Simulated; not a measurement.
# Molecular dynamics, with input and output: SiHBrF₄ (part 1 of 5)

- system: SiHBrF₄
- method: RKS PBE0-D4/def2-SVP

It belongs to a series of runs on one base structure; here: dynamics from the highest image of the converged band. Figures and captions count atoms from 1; the log counts them from 0 in places.

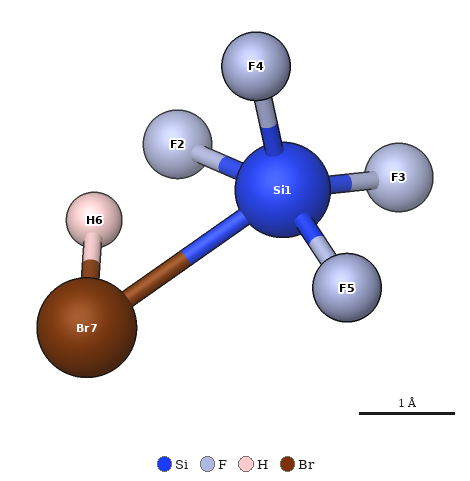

*The input geometry (ball-and-stick view, seen at a tilt; atoms are numbered from 1 in the order of the input).*

### Input file
```yaml
crystal:
  periodic: [false, false, false]
  atoms:
    - { symbol: Si, position_ang: [-0.455497, -0.214588, -0.214525] }
    - { symbol: F, position_ang: [1.006384, -0.802696, 0.612002] }
    - { symbol: F, position_ang: [-0.4192, -1.522713, -1.140082] }
    - { symbol: F, position_ang: [-1.379689, -0.33109, 1.079963] }
    - { symbol: F, position_ang: [-1.285529, 0.746176, -1.200715] }
    - { symbol: H, position_ang: [1.49037, 0.33722, 0.699041] }
    - { symbol: Br, position_ang: [1.043161, 1.787788, 0.164215] }
basis:
  gaussian: { orbitals: def2-SVP }
hamiltonian:
  xc: pbe0
  dispersion: d4
md:
  timestep: 0.5
  n_steps: 200
  ensemble: nve
  temperature: 100.0
  initial_velocities: maxwell_boltzmann
  seed: 4656
```

Run on 2 threads of Arm Neoverse V1, 24 GiB of memory available, shared host.

Launch command:
```bash
dft run input.yaml --threads 2 --pin off --max-ram 3072MiB --backend cpu --events-out ev --progress --plain --runs-dir out
```

### The program's output
```
Engine: dft, aarch64-unknown-linux-gnu
Functional definition: PBE0
  parameter a = 0.25
  parameter kappa = 0.804
  parameter beta = 0.06672455060314922
  exchange = (1 - a)*pbe_x(kappa = kappa, mu = beta*pi^2/3) + a*exact_x
  correlation = pbe_c(beta = beta)
1104 factors; integrals over basis functions are off by at most 3.6e-4 eV
mean field evaluation 1: about -88767.4087 eV, gradient 5.2e1 eV
mean field evaluation 2: about -88763.0282 eV, gradient 7.6e1 eV
mean field evaluation 4: about -88771.6251 eV, gradient 2.0e0 eV
mean field evaluation 8: about -88771.6429 eV, gradient 1.3e-1 eV
mean field -88771.64287348 eV, -3262.2977040197 hartree, gradient 3.8e-5 eV, S^2 0.000000; 0 other end points of the search recorded, 0 dependent functions left out
the calculation of the forces begins
reference -88771.64289389 eV, -3262.2977047698 hartree; 43, 43 occupied and 68, 68 virtual orbitals, 1104 factors
md step     0: t =     0.00 fs  T =   100.0 K  F+E_penalty+E_count = -88771.78975148 eV  E_kin = 0.064630 eV  conserved = -88771.72512148 eV  (25 SCF iters)
these checks for a lower state are left out or cut short: starts, cluster_reference, orbital_swaps, neighbouring_geometries, increment
1104 factors; integrals over basis functions are off by at most 3.6e-4 eV
mean field evaluation 16: about -88771.6318 eV, gradient 3.1e-1 eV
mean field -88771.64257832 eV, -3262.2976931726 hartree, gradient 8.3e-6 eV, S^2 0.000000; 0 other end points of the search recorded, 0 dependent functions left out
the calculation of the forces begins
reference -88771.64259872 eV, -3262.2976939226 hartree; 43, 43 occupied and 68, 68 virtual orbitals, 1104 factors
md step     1: t =     0.50 fs  T =    99.5 K  F+E_penalty+E_count = -88771.78943795 eV  E_kin = 0.064317 eV  conserved = -88771.72512068 eV  (24 SCF iters)
[... from here on the SCF iterations and repeated set-up lines of each step are left out, up to the last step ...]
md step     2: t =     1.00 fs  T =    98.1 K  F+E_penalty+E_count = -88771.78855065 eV  E_kin = 0.063432 eV  conserved = -88771.72511870 eV  (24 SCF iters)
md step     3: t =     1.50 fs  T =    95.9 K  F+E_penalty+E_count = -88771.78712015 eV  E_kin = 0.062004 eV  conserved = -88771.72511566 eV  (24 SCF iters)
md step     4: t =     2.00 fs  T =    93.0 K  F+E_penalty+E_count = -88771.78519414 eV  E_kin = 0.060082 eV  conserved = -88771.72511169 eV  (23 SCF iters)
md step     5: t =     2.50 fs  T =    89.3 K  F+E_penalty+E_count = -88771.78283531 eV  E_kin = 0.057728 eV  conserved = -88771.72510695 eV  (23 SCF iters)
md step     6: t =     3.00 fs  T =    85.1 K  F+E_penalty+E_count = -88771.78011883 eV  E_kin = 0.055017 eV  conserved = -88771.72510172 eV  (24 SCF iters)
md step     7: t =     3.50 fs  T =    80.5 K  F+E_penalty+E_count = -88771.77712891 eV  E_kin = 0.052033 eV  conserved = -88771.72509604 eV  (24 SCF iters)
md step     8: t =     4.00 fs  T =    75.6 K  F+E_penalty+E_count = -88771.77395613 eV  E_kin = 0.048866 eV  conserved = -88771.72509049 eV  (23 SCF iters)
md step     9: t =     4.50 fs  T =    70.6 K  F+E_penalty+E_count = -88771.77069253 eV  E_kin = 0.045608 eV  conserved = -88771.72508474 eV  (23 SCF iters)
md step    10: t =     5.00 fs  T =    65.5 K  F+E_penalty+E_count = -88771.76742988 eV  E_kin = 0.042351 eV  conserved = -88771.72507928 eV  (23 SCF iters)
md step    11: t =     5.50 fs  T =    60.6 K  F+E_penalty+E_count = -88771.76425540 eV  E_kin = 0.039181 eV  conserved = -88771.72507446 eV  (24 SCF iters)
md step    12: t =     6.00 fs  T =    56.0 K  F+E_penalty+E_count = -88771.76124835 eV  E_kin = 0.036178 eV  conserved = -88771.72507009 eV  (24 SCF iters)
md step    13: t =     6.50 fs  T =    51.7 K  F+E_penalty+E_count = -88771.75847867 eV  E_kin = 0.033412 eV  conserved = -88771.72506646 eV  (24 SCF iters)
md step    14: t =     7.00 fs  T =    47.9 K  F+E_penalty+E_count = -88771.75600403 eV  E_kin = 0.030940 eV  conserved = -88771.72506354 eV  (23 SCF iters)
md step    15: t =     7.50 fs  T =    44.6 K  F+E_penalty+E_count = -88771.75386919 eV  E_kin = 0.028808 eV  conserved = -88771.72506167 eV  (20 SCF iters)
md step    16: t =     8.00 fs  T =    41.8 K  F+E_penalty+E_count = -88771.75210443 eV  E_kin = 0.027044 eV  conserved = -88771.72506072 eV  (21 SCF iters)
md step    17: t =     8.50 fs  T =    39.7 K  F+E_penalty+E_count = -88771.75072553 eV  E_kin = 0.025665 eV  conserved = -88771.72506027 eV  (21 SCF iters)
md step    18: t =     9.00 fs  T =    38.2 K  F+E_penalty+E_count = -88771.74973548 eV  E_kin = 0.024674 eV  conserved = -88771.72506100 eV  (20 SCF iters)
md step    19: t =     9.50 fs  T =    37.2 K  F+E_penalty+E_count = -88771.74912322 eV  E_kin = 0.024061 eV  conserved = -88771.72506245 eV  (20 SCF iters)
md step    20: t =    10.00 fs  T =    36.8 K  F+E_penalty+E_count = -88771.74886681 eV  E_kin = 0.023802 eV  conserved = -88771.72506487 eV  (23 SCF iters)
md step    21: t =    10.50 fs  T =    36.9 K  F+E_penalty+E_count = -88771.74893322 eV  E_kin = 0.023866 eV  conserved = -88771.72506738 eV  (26 SCF iters)
md step    22: t =    11.00 fs  T =    37.5 K  F+E_penalty+E_count = -88771.74928242 eV  E_kin = 0.024212 eV  conserved = -88771.72507030 eV  (23 SCF iters)
md step    23: t =    11.50 fs  T =    38.4 K  F+E_penalty+E_count = -88771.74986779 eV  E_kin = 0.024794 eV  conserved = -88771.72507348 eV  (23 SCF iters)
md step    24: t =    12.00 fs  T =    39.6 K  F+E_penalty+E_count = -88771.75063860 eV  E_kin = 0.025562 eV  conserved = -88771.72507681 eV  (23 SCF iters)
md step    25: t =    12.50 fs  T =    40.9 K  F+E_penalty+E_count = -88771.75154177 eV  E_kin = 0.026462 eV  conserved = -88771.72508017 eV  (23 SCF iters)
md step    26: t =    13.00 fs  T =    42.5 K  F+E_penalty+E_count = -88771.75252373 eV  E_kin = 0.027440 eV  conserved = -88771.72508346 eV  (23 SCF iters)
md step    27: t =    13.50 fs  T =    44.0 K  F+E_penalty+E_count = -88771.75353199 eV  E_kin = 0.028445 eV  conserved = -88771.72508660 eV  (24 SCF iters)
md step    28: t =    14.00 fs  T =    45.5 K  F+E_penalty+E_count = -88771.75451645 eV  E_kin = 0.029427 eV  conserved = -88771.72508953 eV  (23 SCF iters)
md step    29: t =    14.50 fs  T =    46.9 K  F+E_penalty+E_count = -88771.75543058 eV  E_kin = 0.030338 eV  conserved = -88771.72509218 eV  (23 SCF iters)
md step    30: t =    15.00 fs  T =    48.2 K  F+E_penalty+E_count = -88771.75623234 eV  E_kin = 0.031138 eV  conserved = -88771.72509445 eV  (23 SCF iters)
md step    31: t =    15.50 fs  T =    49.2 K  F+E_penalty+E_count = -88771.75688509 eV  E_kin = 0.031789 eV  conserved = -88771.72509641 eV  (24 SCF iters)
md step    32: t =    16.00 fs  T =    49.9 K  F+E_penalty+E_count = -88771.75735795 eV  E_kin = 0.032260 eV  conserved = -88771.72509798 eV  (23 SCF iters)
md step    33: t =    16.50 fs  T =    50.3 K  F+E_penalty+E_count = -88771.75762645 eV  E_kin = 0.032527 eV  conserved = -88771.72509914 eV  (23 SCF iters)
md step    34: t =    17.00 fs  T =    50.4 K  F+E_penalty+E_count = -88771.75767277 eV  E_kin = 0.032573 eV  conserved = -88771.72509981 eV  (23 SCF iters)
md step    35: t =    17.50 fs  T =    50.1 K  F+E_penalty+E_count = -88771.75748629 eV  E_kin = 0.032386 eV  conserved = -88771.72510014 eV  (24 SCF iters)
md step    36: t =    18.00 fs  T =    49.5 K  F+E_penalty+E_count = -88771.75706330 eV  E_kin = 0.031963 eV  conserved = -88771.72509995 eV  (24 SCF iters)
md step    37: t =    18.50 fs  T =    48.4 K  F+E_penalty+E_count = -88771.75640755 eV  E_kin = 0.031308 eV  conserved = -88771.72509933 eV  (23 SCF iters)
md step    38: t =    19.00 fs  T =    47.1 K  F+E_penalty+E_count = -88771.75553004 eV  E_kin = 0.030432 eV  conserved = -88771.72509824 eV  (23 SCF iters)
md step    39: t =    19.50 fs  T =    45.4 K  F+E_penalty+E_count = -88771.75444896 eV  E_kin = 0.029352 eV  conserved = -88771.72509673 eV  (23 SCF iters)
md step    40: t =    20.00 fs  T =    43.5 K  F+E_penalty+E_count = -88771.75318945 eV  E_kin = 0.028095 eV  conserved = -88771.72509480 eV  (23 SCF iters)
md step    41: t =    20.50 fs  T =    41.3 K  F+E_penalty+E_count = -88771.75178319 eV  E_kin = 0.026691 eV  conserved = -88771.72509250 eV  (23 SCF iters)
md step    42: t =    21.00 fs  T =    39.0 K  F+E_penalty+E_count = -88771.75026780 eV  E_kin = 0.025178 eV  conserved = -88771.72508986 eV  (23 SCF iters)
md step    43: t =    21.50 fs  T =    36.5 K  F+E_penalty+E_count = -88771.74868632 eV  E_kin = 0.023599 eV  conserved = -88771.72508717 eV  (23 SCF iters)
md step    44: t =    22.00 fs  T =    34.0 K  F+E_penalty+E_count = -88771.74708531 eV  E_kin = 0.022001 eV  conserved = -88771.72508408 eV  (28 SCF iters)
md step    45: t =    22.50 fs  T =    31.6 K  F+E_penalty+E_count = -88771.74551498 eV  E_kin = 0.020434 eV  conserved = -88771.72508090 eV  (23 SCF iters)
md step    46: t =    23.00 fs  T =    29.3 K  F+E_penalty+E_count = -88771.74402682 eV  E_kin = 0.018949 eV  conserved = -88771.72507770 eV  (23 SCF iters)
md step    47: t =    23.50 fs  T =    27.2 K  F+E_penalty+E_count = -88771.74267235 eV  E_kin = 0.017598 eV  conserved = -88771.72507461 eV  (23 SCF iters)
md step    48: t =    24.00 fs  T =    25.4 K  F+E_penalty+E_count = -88771.74150130 eV  E_kin = 0.016430 eV  conserved = -88771.72507174 eV  (23 SCF iters)
md step    49: t =    24.50 fs  T =    24.0 K  F+E_penalty+E_count = -88771.74055984 eV  E_kin = 0.015491 eV  conserved = -88771.72506921 eV  (23 SCF iters)
md step    50: t =    25.00 fs  T =    22.9 K  F+E_penalty+E_count = -88771.73988868 eV  E_kin = 0.014822 eV  conserved = -88771.72506710 eV  (23 SCF iters)
md step    51: t =    25.50 fs  T =    22.4 K  F+E_penalty+E_count = -88771.73952145 eV  E_kin = 0.014456 eV  conserved = -88771.72506555 eV  (23 SCF iters)
md step    52: t =    26.00 fs  T =    22.3 K  F+E_penalty+E_count = -88771.73948294 eV  E_kin = 0.014418 eV  conserved = -88771.72506465 eV  (23 SCF iters)
md step    53: t =    26.50 fs  T =    22.8 K  F+E_penalty+E_count = -88771.73978775 eV  E_kin = 0.014723 eV  conserved = -88771.72506445 eV  (24 SCF iters)
md step    54: t =    27.00 fs  T =    23.8 K  F+E_penalty+E_count = -88771.74043928 eV  E_kin = 0.015374 eV  conserved = -88771.72506499 eV  (23 SCF iters)
md step    55: t =    27.50 fs  T =    25.3 K  F+E_penalty+E_count = -88771.74142908 eV  E_kin = 0.016363 eV  conserved = -88771.72506627 eV  (23 SCF iters)
md step    56: t =    28.00 fs  T =    27.3 K  F+E_penalty+E_count = -88771.74273670 eV  E_kin = 0.017668 eV  conserved = -88771.72506829 eV  (23 SCF iters)
md step    57: t =    28.50 fs  T =    29.8 K  F+E_penalty+E_count = -88771.74433003 eV  E_kin = 0.019259 eV  conserved = -88771.72507102 eV  (23 SCF iters)
md step    58: t =    29.00 fs  T =    32.6 K  F+E_penalty+E_count = -88771.74616613 eV  E_kin = 0.021092 eV  conserved = -88771.72507431 eV  (24 SCF iters)
md step    59: t =    29.50 fs  T =    35.8 K  F+E_penalty+E_count = -88771.74819279 eV  E_kin = 0.023115 eV  conserved = -88771.72507804 eV  (23 SCF iters)
md step    60: t =    30.00 fs  T =    39.1 K  F+E_penalty+E_count = -88771.75035043 eV  E_kin = 0.025268 eV  conserved = -88771.72508206 eV  (23 SCF iters)
md step    61: t =    30.50 fs  T =    42.5 K  F+E_penalty+E_count = -88771.75257454 eV  E_kin = 0.027488 eV  conserved = -88771.72508625 eV  (23 SCF iters)
md step    62: t =    31.00 fs  T =    46.0 K  F+E_penalty+E_count = -88771.75479832 eV  E_kin = 0.029708 eV  conserved = -88771.72509040 eV  (24 SCF iters)
md step    63: t =    31.50 fs  T =    49.3 K  F+E_penalty+E_count = -88771.75695550 eV  E_kin = 0.031861 eV  conserved = -88771.72509410 eV  (23 SCF iters)
md step    64: t =    32.00 fs  T =    52.4 K  F+E_penalty+E_count = -88771.75898436 eV  E_kin = 0.033887 eV  conserved = -88771.72509758 eV  (23 SCF iters)
md step    65: t =    32.50 fs  T =    55.3 K  F+E_penalty+E_count = -88771.76082941 eV  E_kin = 0.035729 eV  conserved = -88771.72510044 eV  (23 SCF iters)
md step    66: t =    33.00 fs  T =    57.8 K  F+E_penalty+E_count = -88771.76244516 eV  E_kin = 0.037343 eV  conserved = -88771.72510255 eV  (23 SCF iters)
md step    67: t =    33.50 fs  T =    59.9 K  F+E_penalty+E_count = -88771.76379829 eV  E_kin = 0.038695 eV  conserved = -88771.72510375 eV  (23 SCF iters)
md step    68: t =    34.00 fs  T =    61.5 K  F+E_penalty+E_count = -88771.76486961 eV  E_kin = 0.039766 eV  conserved = -88771.72510400 eV  (24 SCF iters)
md step    69: t =    34.50 fs  T =    62.7 K  F+E_penalty+E_count = -88771.76565507 eV  E_kin = 0.040552 eV  conserved = -88771.72510303 eV  (27 SCF iters)
md step    70: t =    35.00 fs  T =    63.5 K  F+E_penalty+E_count = -88771.76616702 eV  E_kin = 0.041066 eV  conserved = -88771.72510132 eV  (24 SCF iters)
md step    71: t =    35.50 fs  T =    64.0 K  F+E_penalty+E_count = -88771.76643242 eV  E_kin = 0.041334 eV  conserved = -88771.72509866 eV  (24 SCF iters)
md step    72: t =    36.00 fs  T =    64.1 K  F+E_penalty+E_count = -88771.76649258 eV  E_kin = 0.041397 eV  conserved = -88771.72509533 eV  (24 SCF iters)
md step    73: t =    36.50 fs  T =    63.9 K  F+E_penalty+E_count = -88771.76640035 eV  E_kin = 0.041309 eV  conserved = -88771.72509145 eV  (23 SCF iters)
md step    74: t =    37.00 fs  T =    63.6 K  F+E_penalty+E_count = -88771.76621733 eV  E_kin = 0.041130 eV  conserved = -88771.72508723 eV  (23 SCF iters)
md step    75: t =    37.50 fs  T =    63.3 K  F+E_penalty+E_count = -88771.76601040 eV  E_kin = 0.040927 eV  conserved = -88771.72508294 eV  (23 SCF iters)
md step    76: t =    38.00 fs  T =    63.1 K  F+E_penalty+E_count = -88771.76584773 eV  E_kin = 0.040769 eV  conserved = -88771.72507882 eV  (24 SCF iters)
md step    77: t =    38.50 fs  T =    63.0 K  F+E_penalty+E_count = -88771.76579488 eV  E_kin = 0.040720 eV  conserved = -88771.72507509 eV  (24 SCF iters)
md step    78: t =    39.00 fs  T =    63.2 K  F+E_penalty+E_count = -88771.76591117 eV  E_kin = 0.040839 eV  conserved = -88771.72507196 eV  (24 SCF iters)
md step    79: t =    39.50 fs  T =    63.7 K  F+E_penalty+E_count = -88771.76624657 eV  E_kin = 0.041177 eV  conserved = -88771.72506963 eV  (25 SCF iters)
md step    80: t =    40.00 fs  T =    64.6 K  F+E_penalty+E_count = -88771.76683910 eV  E_kin = 0.041771 eV  conserved = -88771.72506807 eV  (24 SCF iters)
md step    81: t =    40.50 fs  T =    66.0 K  F+E_penalty+E_count = -88771.76771383 eV  E_kin = 0.042646 eV  conserved = -88771.72506738 eV  (24 SCF iters)
md step    82: t =    41.00 fs  T =    67.8 K  F+E_penalty+E_count = -88771.76888218 eV  E_kin = 0.043815 eV  conserved = -88771.72506758 eV  (25 SCF iters)
md step    83: t =    41.50 fs  T =    70.1 K  F+E_penalty+E_count = -88771.77034259 eV  E_kin = 0.045274 eV  conserved = -88771.72506862 eV  (24 SCF iters)
md step    84: t =    42.00 fs  T =    72.7 K  F+E_penalty+E_count = -88771.77208154 eV  E_kin = 0.047011 eV  conserved = -88771.72507009 eV  (25 SCF iters)
md step    85: t =    42.50 fs  T =    75.8 K  F+E_penalty+E_count = -88771.77407638 eV  E_kin = 0.049004 eV  conserved = -88771.72507201 eV  (25 SCF iters)
md step    86: t =    43.00 fs  T =    79.3 K  F+E_penalty+E_count = -88771.77629710 eV  E_kin = 0.051223 eV  conserved = -88771.72507424 eV  (24 SCF iters)
md step    87: t =    43.50 fs  T =    83.0 K  F+E_penalty+E_count = -88771.77870910 eV  E_kin = 0.053632 eV  conserved = -88771.72507685 eV  (29 SCF iters)
md step    88: t =    44.00 fs  T =    86.9 K  F+E_penalty+E_count = -88771.78127453 eV  E_kin = 0.056195 eV  conserved = -88771.72507935 eV  (29 SCF iters)
md step    89: t =    44.50 fs  T =    91.1 K  F+E_penalty+E_count = -88771.78395509 eV  E_kin = 0.058873 eV  conserved = -88771.72508181 eV  (29 SCF iters)
md step    90: t =    45.00 fs  T =    95.4 K  F+E_penalty+E_count = -88771.78671163 eV  E_kin = 0.061628 eV  conserved = -88771.72508380 eV  (29 SCF iters)
md step    91: t =    45.50 fs  T =    99.7 K  F+E_penalty+E_count = -88771.78950681 eV  E_kin = 0.064420 eV  conserved = -88771.72508669 eV  (25 SCF iters)
md step    92: t =    46.00 fs  T =   104.0 K  F+E_penalty+E_count = -88771.79230063 eV  E_kin = 0.067211 eV  conserved = -88771.72508987 eV  (29 SCF iters)
md step    93: t =    46.50 fs  T =   108.2 K  F+E_penalty+E_count = -88771.79505187 eV  E_kin = 0.069958 eV  conserved = -88771.72509342 eV  (29 SCF iters)
md step    94: t =    47.00 fs  T =   112.4 K  F+E_penalty+E_count = -88771.79771640 eV  E_kin = 0.072619 eV  conserved = -88771.72509748 eV  (29 SCF iters)
md step    95: t =    47.50 fs  T =   116.3 K  F+E_penalty+E_count = -88771.80024687 eV  E_kin = 0.075145 eV  conserved = -88771.72510217 eV  (29 SCF iters)
md step    96: t =    48.00 fs  T =   119.9 K  F+E_penalty+E_count = -88771.80259359 eV  E_kin = 0.077487 eV  conserved = -88771.72510683 eV  (29 SCF iters)
md step    97: t =    48.50 fs  T =   123.2 K  F+E_penalty+E_count = -88771.80471028 eV  E_kin = 0.079599 eV  conserved = -88771.72511093 eV  (29 SCF iters)
md step    98: t =    49.00 fs  T =   126.0 K  F+E_penalty+E_count = -88771.80656274 eV  E_kin = 0.081449 eV  conserved = -88771.72511385 eV  (29 SCF iters)
md step    99: t =    49.50 fs  T =   128.5 K  F+E_penalty+E_count = -88771.80814160 eV  E_kin = 0.083028 eV  conserved = -88771.72511388 eV  (29 SCF iters)
md step   100: t =    50.00 fs  T =   130.5 K  F+E_penalty+E_count = -88771.80948194 eV  E_kin = 0.084371 eV  conserved = -88771.72511044 eV  (29 SCF iters)
md step   101: t =    50.50 fs  T =   132.4 K  F+E_penalty+E_count = -88771.81067913 eV  E_kin = 0.085577 eV  conserved = -88771.72510208 eV  (29 SCF iters)
md step   102: t =    51.00 fs  T =   134.3 K  F+E_penalty+E_count = -88771.81190343 eV  E_kin = 0.086815 eV  conserved = -88771.72508863 eV  (29 SCF iters)
md step   103: t =    51.50 fs  T =   136.7 K  F+E_penalty+E_count = -88771.81339919 eV  E_kin = 0.088328 eV  conserved = -88771.72507134 eV  (29 SCF iters)
md step   104: t =    52.00 fs  T =   139.9 K  F+E_penalty+E_count = -88771.81546311 eV  E_kin = 0.090411 eV  conserved = -88771.72505243 eV  (29 SCF iters)
md step   105: t =    52.50 fs  T =   144.5 K  F+E_penalty+E_count = -88771.81840138 eV  E_kin = 0.093364 eV  conserved = -88771.72503693 eV  (29 SCF iters)
md step   106: t =    53.00 fs  T =   150.8 K  F+E_penalty+E_count = -88771.82246420 eV  E_kin = 0.097436 eV  conserved = -88771.72502858 eV  (24 SCF iters)
md step   107: t =    53.50 fs  T =   159.0 K  F+E_penalty+E_count = -88771.82778383 eV  E_kin = 0.102753 eV  conserved = -88771.72503038 eV  (23 SCF iters)
md step   108: t =    54.00 fs  T =   169.1 K  F+E_penalty+E_count = -88771.83433037 eV  E_kin = 0.109288 eV  conserved = -88771.72504271 eV  (23 SCF iters)
md step   109: t =    54.50 fs  T =   180.8 K  F+E_penalty+E_count = -88771.84190774 eV  E_kin = 0.116845 eV  conserved = -88771.72506307 eV  (23 SCF iters)
md step   110: t =    55.00 fs  T =   193.6 K  F+E_penalty+E_count = -88771.85019451 eV  E_kin = 0.125108 eV  conserved = -88771.72508657 eV  (26 SCF iters)
md step   111: t =    55.50 fs  T =   206.9 K  F+E_penalty+E_count = -88771.85881933 eV  E_kin = 0.133712 eV  conserved = -88771.72510758 eV  (24 SCF iters)
md step   112: t =    56.00 fs  T =   220.2 K  F+E_penalty+E_count = -88771.86744778 eV  E_kin = 0.142326 eV  conserved = -88771.72512162 eV  (23 SCF iters)
md step   113: t =    56.50 fs  T =   233.2 K  F+E_penalty+E_count = -88771.87585421 eV  E_kin = 0.150728 eV  conserved = -88771.72512591 eV  (23 SCF iters)
```

The PBE0-D4/def2-SVP dynamics run behind this (7 atoms in its input) needed 11 min of wall time on 2 threads of Arm Neoverse V1. The machine was shared, and the program was a development build.
